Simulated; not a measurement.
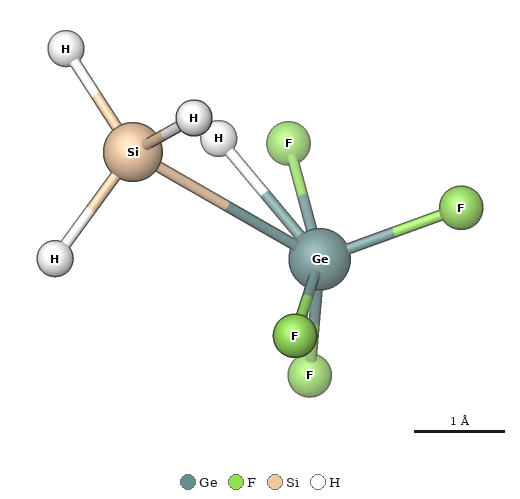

The input geometry (ball-and-stick view, seen at a tilt). Sticks mark near contacts. Bond lengths as drawn: F–Ge 1.71 to 1.93 Å, Ge–H 1.81 Å, Ge–Si 2.66 Å and H–Si 1.48 to 1.49 Å.

## GeSiH₄F₄: molecular dynamics (part 1 of 4)

The run: molecular dynamics of GeSiH₄F₄. Method and program: RKS PBE0/def2-SVP.

It belongs to a series of runs on one base structure; here: dynamics from the highest image of the converged band.

The program's output:
```
Engine: dft, aarch64-unknown-linux-gnu
Functional definition: PBE0
  parameter a = 0.25
  parameter kappa = 0.804
  parameter beta = 0.06672455060314922
  exchange = (1 - a)*pbe_x(kappa = kappa, mu = beta*pi^2/3) + a*exact_x
  correlation = pbe_c(beta = beta)
1285 factors; integrals over basis functions are off by at most 6.0e-4 eV
mean field evaluation 1: about -75285.4311 eV, gradient 5.8e1 eV
mean field evaluation 2: about -75276.7203 eV, gradient 9.7e1 eV
mean field evaluation 4: about -75290.5795 eV, gradient 3.6e0 eV
mean field evaluation 8: about -75290.6224 eV, gradient 8.6e-2 eV
mean field evaluation 16: about -75290.6224 eV, gradient 5.3e-5 eV
mean field -75290.62239905 eV, -2766.8793393481 hartree, gradient 5.3e-5 eV, S^2 0.000000; 0 other end points of the search recorded, 0 dependent functions left out
the calculation of the forces begins
reference -75290.62242500 eV, -2766.8793403019 hartree; 43, 43 occupied and 83, 83 virtual orbitals, 1285 factors
md step     0: t =     0.00 fs  T =   100.0 K  F+E_penalty+E_count = -75290.62239905 eV  E_kin = 0.103408 eV  conserved = -75290.51899105 eV  (26 SCF iters)
these checks for a lower state are left out or cut short: starts, cluster_reference, orbital_swaps, neighbouring_geometries, increment
1285 factors; integrals over basis functions are off by at most 6.1e-4 eV
mean field -75290.62009964 eV, -2766.8792548467 hartree, gradient 1.7e-5 eV, S^2 0.000000; 0 other end points of the search recorded, 0 dependent functions left out
the calculation of the forces begins
reference -75290.62012561 eV, -2766.8792558009 hartree; 43, 43 occupied and 83, 83 virtual orbitals, 1285 factors
md step     1: t =     0.50 fs  T =    97.8 K  F+E_penalty+E_count = -75290.62009964 eV  E_kin = 0.101129 eV  conserved = -75290.51897084 eV  (32 SCF iters)
[... from here on the SCF iterations and repeated set-up lines of each step are left out, up to the last step ...]
md step     2: t =     1.00 fs  T =    91.7 K  F+E_penalty+E_count = -75290.61378616 eV  E_kin = 0.094877 eV  conserved = -75290.51890935 eV  (32 SCF iters)
md step     3: t =     1.50 fs  T =    82.8 K  F+E_penalty+E_count = -75290.60444889 eV  E_kin = 0.085633 eV  conserved = -75290.51881603 eV  (25 SCF iters)
md step     4: t =     2.00 fs  T =    72.4 K  F+E_penalty+E_count = -75290.59357240 eV  E_kin = 0.074864 eV  conserved = -75290.51870796 eV  (25 SCF iters)
md step     5: t =     2.50 fs  T =    62.1 K  F+E_penalty+E_count = -75290.58286956 eV  E_kin = 0.064264 eV  conserved = -75290.51860531 eV  (25 SCF iters)
md step     6: t =     3.00 fs  T =    53.6 K  F+E_penalty+E_count = -75290.57396463 eV  E_kin = 0.055437 eV  conserved = -75290.51852764 eV  (25 SCF iters)
md step     7: t =     3.50 fs  T =    48.0 K  F+E_penalty+E_count = -75290.56808588 eV  E_kin = 0.049597 eV  conserved = -75290.51848913 eV  (25 SCF iters)
md step     8: t =     4.00 fs  T =    45.8 K  F+E_penalty+E_count = -75290.56584011 eV  E_kin = 0.047344 eV  conserved = -75290.51849617 eV  (25 SCF iters)
md step     9: t =     4.50 fs  T =    47.0 K  F+E_penalty+E_count = -75290.56711929 eV  E_kin = 0.048575 eV  conserved = -75290.51854475 eV  (25 SCF iters)
md step    10: t =     5.00 fs  T =    50.8 K  F+E_penalty+E_count = -75290.57116126 eV  E_kin = 0.052539 eV  conserved = -75290.51862212 eV  (25 SCF iters)
md step    11: t =     5.50 fs  T =    56.1 K  F+E_penalty+E_count = -75290.57674049 eV  E_kin = 0.058029 eV  conserved = -75290.51871181 eV  (25 SCF iters)
md step    12: t =     6.00 fs  T =    61.5 K  F+E_penalty+E_count = -75290.58242991 eV  E_kin = 0.063633 eV  conserved = -75290.51879660 eV  (25 SCF iters)
md step    13: t =     6.50 fs  T =    65.8 K  F+E_penalty+E_count = -75290.58687447 eV  E_kin = 0.068012 eV  conserved = -75290.51886213 eV  (25 SCF iters)
md step    14: t =     7.00 fs  T =    67.8 K  F+E_penalty+E_count = -75290.58902344 eV  E_kin = 0.070125 eV  conserved = -75290.51889826 eV  (25 SCF iters)
md step    15: t =     7.50 fs  T =    67.1 K  F+E_penalty+E_count = -75290.58829356 eV  E_kin = 0.069394 eV  conserved = -75290.51889936 eV  (25 SCF iters)
md step    16: t =     8.00 fs  T =    63.6 K  F+E_penalty+E_count = -75290.58465645 eV  E_kin = 0.065790 eV  conserved = -75290.51886612 eV  (25 SCF iters)
md step    17: t =     8.50 fs  T =    57.9 K  F+E_penalty+E_count = -75290.57864426 eV  E_kin = 0.059842 eV  conserved = -75290.51880252 eV  (25 SCF iters)
md step    18: t =     9.00 fs  T =    50.8 K  F+E_penalty+E_count = -75290.57128411 eV  E_kin = 0.052569 eV  conserved = -75290.51871560 eV  (25 SCF iters)
md step    19: t =     9.50 fs  T =    43.9 K  F+E_penalty+E_count = -75290.56396442 eV  E_kin = 0.045346 eV  conserved = -75290.51861867 eV  (24 SCF iters)
md step    20: t =    10.00 fs  T =    38.4 K  F+E_penalty+E_count = -75290.55822951 eV  E_kin = 0.039702 eV  conserved = -75290.51852713 eV  (29 SCF iters)
md step    21: t =    10.50 fs  T =    35.9 K  F+E_penalty+E_count = -75290.55553301 eV  E_kin = 0.037076 eV  conserved = -75290.51845721 eV  (26 SCF iters)
md step    22: t =    11.00 fs  T =    37.3 K  F+E_penalty+E_count = -75290.55698269 eV  E_kin = 0.038561 eV  conserved = -75290.51842218 eV  (26 SCF iters)
md step    23: t =    11.50 fs  T =    43.2 K  F+E_penalty+E_count = -75290.56313257 eV  E_kin = 0.044704 eV  conserved = -75290.51842896 eV  (26 SCF iters)
md step    24: t =    12.00 fs  T =    53.6 K  F+E_penalty+E_count = -75290.57387640 eV  E_kin = 0.055401 eV  conserved = -75290.51847556 eV  (26 SCF iters)
md step    25: t =    12.50 fs  T =    67.6 K  F+E_penalty+E_count = -75290.58847996 eV  E_kin = 0.069929 eV  conserved = -75290.51855139 eV  (32 SCF iters)
md step    26: t =    13.00 fs  T =    84.2 K  F+E_penalty+E_count = -75290.60575176 eV  E_kin = 0.087113 eV  conserved = -75290.51863853 eV  (31 SCF iters)
md step    27: t =    13.50 fs  T =   102.1 K  F+E_penalty+E_count = -75290.62431876 eV  E_kin = 0.105602 eV  conserved = -75290.51871651 eV  (31 SCF iters)
md step    28: t =    14.00 fs  T =   120.1 K  F+E_penalty+E_count = -75290.64294398 eV  E_kin = 0.124174 eV  conserved = -75290.51876995 eV  (31 SCF iters)
md step    29: t =    14.50 fs  T =   137.3 K  F+E_penalty+E_count = -75290.66080019 eV  E_kin = 0.142013 eV  conserved = -75290.51878672 eV  (31 SCF iters)
md step    30: t =    15.00 fs  T =   153.6 K  F+E_penalty+E_count = -75290.67765115 eV  E_kin = 0.158885 eV  conserved = -75290.51876619 eV  (30 SCF iters)
md step    31: t =    15.50 fs  T =   169.4 K  F+E_penalty+E_count = -75290.69387217 eV  E_kin = 0.175152 eV  conserved = -75290.51871972 eV  (31 SCF iters)
md step    32: t =    16.00 fs  T =   185.3 K  F+E_penalty+E_count = -75290.71028818 eV  E_kin = 0.191617 eV  conserved = -75290.51867163 eV  (30 SCF iters)
md step    33: t =    16.50 fs  T =   202.3 K  F+E_penalty+E_count = -75290.72782526 eV  E_kin = 0.209171 eV  conserved = -75290.51865418 eV  (31 SCF iters)
md step    34: t =    17.00 fs  T =   220.8 K  F+E_penalty+E_count = -75290.74703441 eV  E_kin = 0.228332 eV  conserved = -75290.51870200 eV  (31 SCF iters)
md step    35: t =    17.50 fs  T =   240.6 K  F+E_penalty+E_count = -75290.76761337 eV  E_kin = 0.248781 eV  conserved = -75290.51883247 eV  (30 SCF iters)
md step    36: t =    18.00 fs  T =   260.3 K  F+E_penalty+E_count = -75290.78819363 eV  E_kin = 0.269172 eV  conserved = -75290.51902130 eV  (30 SCF iters)
md step    37: t =    18.50 fs  T =   278.1 K  F+E_penalty+E_count = -75290.80675020 eV  E_kin = 0.287570 eV  conserved = -75290.51918054 eV  (30 SCF iters)
md step    38: t =    19.00 fs  T =   292.8 K  F+E_penalty+E_count = -75290.82190921 eV  E_kin = 0.302738 eV  conserved = -75290.51917089 eV  (30 SCF iters)
md step    39: t =    19.50 fs  T =   305.6 K  F+E_penalty+E_count = -75290.83486485 eV  E_kin = 0.315969 eV  conserved = -75290.51889541 eV  (30 SCF iters)
md step    40: t =    20.00 fs  T =   321.1 K  F+E_penalty+E_count = -75290.85051056 eV  E_kin = 0.332062 eV  conserved = -75290.51844871 eV  (29 SCF iters)
md step    41: t =    20.50 fs  T =   345.8 K  F+E_penalty+E_count = -75290.87576713 eV  E_kin = 0.357608 eV  conserved = -75290.51815908 eV  (30 SCF iters)
md step    42: t =    21.00 fs  T =   383.4 K  F+E_penalty+E_count = -75290.91479664 eV  E_kin = 0.396449 eV  conserved = -75290.51834754 eV  (29 SCF iters)
md step    43: t =    21.50 fs  T =   430.9 K  F+E_penalty+E_count = -75290.96456422 eV  E_kin = 0.445571 eV  conserved = -75290.51899370 eV  (29 SCF iters)
md step    44: t =    22.00 fs  T =   479.2 K  F+E_penalty+E_count = -75291.01530283 eV  E_kin = 0.495582 eV  conserved = -75290.51972044 eV  (30 SCF iters)
md step    45: t =    22.50 fs  T =   518.2 K  F+E_penalty+E_count = -75291.05600514 eV  E_kin = 0.535872 eV  conserved = -75290.52013349 eV  (30 SCF iters)
md step    46: t =    23.00 fs  T =   541.7 K  F+E_penalty+E_count = -75291.08026931 eV  E_kin = 0.560175 eV  conserved = -75290.52009431 eV  (29 SCF iters)
md step    47: t =    23.50 fs  T =   550.1 K  F+E_penalty+E_count = -75291.08855118 eV  E_kin = 0.568846 eV  conserved = -75290.51970537 eV  (30 SCF iters)
md step    48: t =    24.00 fs  T =   548.9 K  F+E_penalty+E_count = -75291.08681240 eV  E_kin = 0.567657 eV  conserved = -75290.51915568 eV  (30 SCF iters)
md step    49: t =    24.50 fs  T =   546.5 K  F+E_penalty+E_count = -75291.08369749 eV  E_kin = 0.565088 eV  conserved = -75290.51860934 eV  (29 SCF iters)
md step    50: t =    25.00 fs  T =   551.0 K  F+E_penalty+E_count = -75291.08792479 eV  E_kin = 0.569745 eV  conserved = -75290.51817937 eV  (31 SCF iters)
md step    51: t =    25.50 fs  T =   569.1 K  F+E_penalty+E_count = -75291.10639999 eV  E_kin = 0.588455 eV  conserved = -75290.51794502 eV  (30 SCF iters)
md step    52: t =    26.00 fs  T =   604.3 K  F+E_penalty+E_count = -75291.14288486 eV  E_kin = 0.624915 eV  conserved = -75290.51797030 eV  (30 SCF iters)
md step    53: t =    26.50 fs  T =   656.3 K  F+E_penalty+E_count = -75291.19697122 eV  E_kin = 0.678665 eV  conserved = -75290.51830582 eV  (30 SCF iters)
md step    54: t =    27.00 fs  T =   719.9 K  F+E_penalty+E_count = -75291.26336731 eV  E_kin = 0.744409 eV  conserved = -75290.51895866 eV  (30 SCF iters)
md step    55: t =    27.50 fs  T =   785.4 K  F+E_penalty+E_count = -75291.33198088 eV  E_kin = 0.812158 eV  conserved = -75290.51982317 eV  (30 SCF iters)
md step    56: t =    28.00 fs  T =   840.6 K  F+E_penalty+E_count = -75291.38983227 eV  E_kin = 0.869238 eV  conserved = -75290.52059449 eV  (30 SCF iters)
md step    57: t =    28.50 fs  T =   875.3 K  F+E_penalty+E_count = -75291.42592785 eV  E_kin = 0.905149 eV  conserved = -75290.52077860 eV  (30 SCF iters)
md step    58: t =    29.00 fs  T =   888.3 K  F+E_penalty+E_count = -75291.43856179 eV  E_kin = 0.918559 eV  conserved = -75290.52000244 eV  (30 SCF iters)
md step    59: t =    29.50 fs  T =   891.2 K  F+E_penalty+E_count = -75291.44017072 eV  E_kin = 0.921579 eV  conserved = -75290.51859210 eV  (30 SCF iters)
md step    60: t =    30.00 fs  T =   903.3 K  F+E_penalty+E_count = -75291.45177717 eV  E_kin = 0.934090 eV  conserved = -75290.51768705 eV  (29 SCF iters)
md step    61: t =    30.50 fs  T =   936.5 K  F+E_penalty+E_count = -75291.48655867 eV  E_kin = 0.968403 eV  conserved = -75290.51815534 eV  (30 SCF iters)
md step    62: t =    31.00 fs  T =   984.7 K  F+E_penalty+E_count = -75291.53781548 eV  E_kin = 1.018298 eV  conserved = -75290.51951782 eV  (29 SCF iters)
md step    63: t =    31.50 fs  T =  1029.9 K  F+E_penalty+E_count = -75291.58560843 eV  E_kin = 1.065041 eV  conserved = -75290.52056788 eV  (30 SCF iters)
md step    64: t =    32.00 fs  T =  1057.2 K  F+E_penalty+E_count = -75291.61393133 eV  E_kin = 1.093258 eV  conserved = -75290.52067379 eV  (29 SCF iters)
md step    65: t =    32.50 fs  T =  1064.2 K  F+E_penalty+E_count = -75291.62050694 eV  E_kin = 1.100467 eV  conserved = -75290.52003970 eV  (29 SCF iters)
md step    66: t =    33.00 fs  T =  1059.3 K  F+E_penalty+E_count = -75291.61455832 eV  E_kin = 1.095393 eV  conserved = -75290.51916515 eV  (29 SCF iters)
md step    67: t =    33.50 fs  T =  1055.2 K  F+E_penalty+E_count = -75291.60954226 eV  E_kin = 1.091113 eV  conserved = -75290.51842955 eV  (30 SCF iters)
md step    68: t =    34.00 fs  T =  1062.9 K  F+E_penalty+E_count = -75291.61710937 eV  E_kin = 1.099091 eV  conserved = -75290.51801870 eV  (29 SCF iters)
md step    69: t =    34.50 fs  T =  1088.8 K  F+E_penalty+E_count = -75291.64387229 eV  E_kin = 1.125873 eV  conserved = -75290.51799884 eV  (30 SCF iters)
md step    70: t =    35.00 fs  T =  1133.1 K  F+E_penalty+E_count = -75291.69013554 eV  E_kin = 1.171750 eV  conserved = -75290.51838531 eV  (29 SCF iters)
md step    71: t =    35.50 fs  T =  1189.9 K  F+E_penalty+E_count = -75291.74963232 eV  E_kin = 1.230479 eV  conserved = -75290.51915318 eV  (30 SCF iters)
md step    72: t =    36.00 fs  T =  1247.5 K  F+E_penalty+E_count = -75291.81016790 eV  E_kin = 1.290002 eV  conserved = -75290.52016635 eV  (30 SCF iters)
md step    73: t =    36.50 fs  T =  1291.1 K  F+E_penalty+E_count = -75291.85616811 eV  E_kin = 1.335102 eV  conserved = -75290.52106604 eV  (30 SCF iters)
md step    74: t =    37.00 fs  T =  1308.8 K  F+E_penalty+E_count = -75291.87462978 eV  E_kin = 1.353381 eV  conserved = -75290.52124890 eV  (30 SCF iters)
md step    75: t =    37.50 fs  T =  1299.7 K  F+E_penalty+E_count = -75291.86421939 eV  E_kin = 1.343992 eV  conserved = -75290.52022715 eV  (30 SCF iters)
md step    76: t =    38.00 fs  T =  1279.5 K  F+E_penalty+E_count = -75291.84157299 eV  E_kin = 1.323155 eV  conserved = -75290.51841756 eV  (30 SCF iters)
md step    77: t =    38.50 fs  T =  1273.3 K  F+E_penalty+E_count = -75291.83396924 eV  E_kin = 1.316650 eV  conserved = -75290.51731901 eV  (30 SCF iters)
md step    78: t =    39.00 fs  T =  1295.3 K  F+E_penalty+E_count = -75291.85750613 eV  E_kin = 1.339488 eV  conserved = -75290.51801807 eV  (29 SCF iters)
md step    79: t =    39.50 fs  T =  1336.7 K  F+E_penalty+E_count = -75291.90199838 eV  E_kin = 1.382243 eV  conserved = -75290.51975544 eV  (30 SCF iters)
md step    80: t =    40.00 fs  T =  1373.7 K  F+E_penalty+E_count = -75291.94148216 eV  E_kin = 1.420535 eV  conserved = -75290.52094698 eV  (29 SCF iters)
md step    81: t =    40.50 fs  T =  1388.7 K  F+E_penalty+E_count = -75291.95697699 eV  E_kin = 1.436056 eV  conserved = -75290.52092138 eV  (30 SCF iters)
md step    82: t =    41.00 fs  T =  1380.3 K  F+E_penalty+E_count = -75291.94738707 eV  E_kin = 1.427325 eV  conserved = -75290.52006235 eV  (30 SCF iters)
md step    83: t =    41.50 fs  T =  1359.6 K  F+E_penalty+E_count = -75291.92490489 eV  E_kin = 1.405886 eV  conserved = -75290.51901846 eV  (30 SCF iters)
md step    84: t =    42.00 fs  T =  1341.5 K  F+E_penalty+E_count = -75291.90539679 eV  E_kin = 1.387169 eV  conserved = -75290.51822828 eV  (30 SCF iters)
md step    85: t =    42.50 fs  T =  1337.8 K  F+E_penalty+E_count = -75291.90127862 eV  E_kin = 1.383396 eV  conserved = -75290.51788262 eV  (31 SCF iters)
md step    86: t =    43.00 fs  T =  1353.9 K  F+E_penalty+E_count = -75291.91809458 eV  E_kin = 1.400064 eV  conserved = -75290.51803102 eV  (30 SCF iters)
md step    87: t =    43.50 fs  T =  1387.5 K  F+E_penalty+E_count = -75291.95348744 eV  E_kin = 1.434830 eV  conserved = -75290.51865709 eV  (31 SCF iters)
md step    88: t =    44.00 fs  T =  1429.2 K  F+E_penalty+E_count = -75291.99754079 eV  E_kin = 1.477884 eV  conserved = -75290.51965718 eV  (31 SCF iters)
md step    89: t =    44.50 fs  T =  1464.1 K  F+E_penalty+E_count = -75292.03475445 eV  E_kin = 1.514009 eV  conserved = -75290.52074551 eV  (30 SCF iters)
md step    90: t =    45.00 fs  T =  1477.3 K  F+E_penalty+E_count = -75292.04900935 eV  E_kin = 1.527654 eV  conserved = -75290.52135503 eV  (30 SCF iters)
md step    91: t =    45.50 fs  T =  1461.9 K  F+E_penalty+E_count = -75292.03250437 eV  E_kin = 1.511694 eV  conserved = -75290.52081032 eV  (29 SCF iters)
md step    92: t =    46.00 fs  T =  1427.6 K  F+E_penalty+E_count = -75291.99529567 eV  E_kin = 1.476247 eV  conserved = -75290.51904836 eV  (29 SCF iters)
md step    93: t =    46.50 fs  T =  1399.8 K  F+E_penalty+E_count = -75291.96477505 eV  E_kin = 1.447459 eV  conserved = -75290.51731622 eV  (30 SCF iters)
md step    94: t =    47.00 fs  T =  1401.7 K  F+E_penalty+E_count = -75291.96669635 eV  E_kin = 1.449426 eV  conserved = -75290.51727003 eV  (30 SCF iters)
md step    95: t =    47.50 fs  T =  1434.0 K  F+E_penalty+E_count = -75292.00178349 eV  E_kin = 1.482867 eV  conserved = -75290.51891646 eV  (30 SCF iters)
md step    96: t =    48.00 fs  T =  1474.8 K  F+E_penalty+E_count = -75292.04562407 eV  E_kin = 1.525011 eV  conserved = -75290.52061271 eV  (29 SCF iters)
md step    97: t =    48.50 fs  T =  1499.6 K  F+E_penalty+E_count = -75292.07184353 eV  E_kin = 1.550717 eV  conserved = -75290.52112673 eV  (30 SCF iters)
md step    98: t =    49.00 fs  T =  1499.2 K  F+E_penalty+E_count = -75292.07087076 eV  E_kin = 1.550342 eV  conserved = -75290.52052842 eV  (30 SCF iters)
md step    99: t =    49.50 fs  T =  1480.4 K  F+E_penalty+E_count = -75292.05035362 eV  E_kin = 1.530863 eV  conserved = -75290.51949031 eV  (29 SCF iters)
md step   100: t =    50.00 fs  T =  1457.4 K  F+E_penalty+E_count = -75292.02564932 eV  E_kin = 1.507080 eV  conserved = -75290.51856981 eV  (28 SCF iters)
md step   101: t =    50.50 fs  T =  1443.8 K  F+E_penalty+E_count = -75292.01102790 eV  E_kin = 1.492988 eV  conserved = -75290.51803965 eV  (30 SCF iters)
md step   102: t =    51.00 fs  T =  1447.6 K  F+E_penalty+E_count = -75292.01489739 eV  E_kin = 1.496905 eV  conserved = -75290.51799219 eV  (30 SCF iters)
md step   103: t =    51.50 fs  T =  1469.5 K  F+E_penalty+E_count = -75292.03800110 eV  E_kin = 1.519563 eV  conserved = -75290.51843827 eV  (30 SCF iters)
md step   104: t =    52.00 fs  T =  1502.7 K  F+E_penalty+E_count = -75292.07320924 eV  E_kin = 1.553889 eV  conserved = -75290.51931978 eV  (31 SCF iters)
md step   105: t =    52.50 fs  T =  1534.0 K  F+E_penalty+E_count = -75292.10674799 eV  E_kin = 1.586330 eV  conserved = -75290.52041804 eV  (29 SCF iters)
md step   106: t =    53.00 fs  T =  1548.1 K  F+E_penalty+E_count = -75292.12212071 eV  E_kin = 1.600886 eV  conserved = -75290.52123467 eV  (30 SCF iters)
md step   107: t =    53.50 fs  T =  1534.8 K  F+E_penalty+E_count = -75292.10819620 eV  E_kin = 1.587146 eV  conserved = -75290.52105069 eV  (30 SCF iters)
md step   108: t =    54.00 fs  T =  1499.1 K  F+E_penalty+E_count = -75292.06971402 eV  E_kin = 1.550183 eV  conserved = -75290.51953136 eV  (29 SCF iters)
md step   109: t =    54.50 fs  T =  1463.4 K  F+E_penalty+E_count = -75292.03085543 eV  E_kin = 1.513248 eV  conserved = -75290.51760768 eV  (29 SCF iters)
md step   110: t =    55.00 fs  T =  1453.8 K  F+E_penalty+E_count = -75292.02044326 eV  E_kin = 1.503364 eV  conserved = -75290.51707934 eV  (30 SCF iters)
md step   111: t =    55.50 fs  T =  1477.4 K  F+E_penalty+E_count = -75292.04624099 eV  E_kin = 1.527747 eV  conserved = -75290.51849375 eV  (31 SCF iters)
md step   112: t =    56.00 fs  T =  1515.3 K  F+E_penalty+E_count = -75292.08737319 eV  E_kin = 1.566982 eV  conserved = -75290.52039120 eV  (30 SCF iters)
```

The PBE0/def2-SVP dynamics run behind this (10 atoms in its input) took 8 min of wall time on 4 threads of Arm Neoverse V1, with a peak memory of 0.35 GiB. Launch command: `dft run input.yaml --threads 4 --pin off --max-ram 5120MiB --backend cpu --events-out ev --progress --plain --runs-dir out`. The host was shared, so the time is rough. The program was a development build.
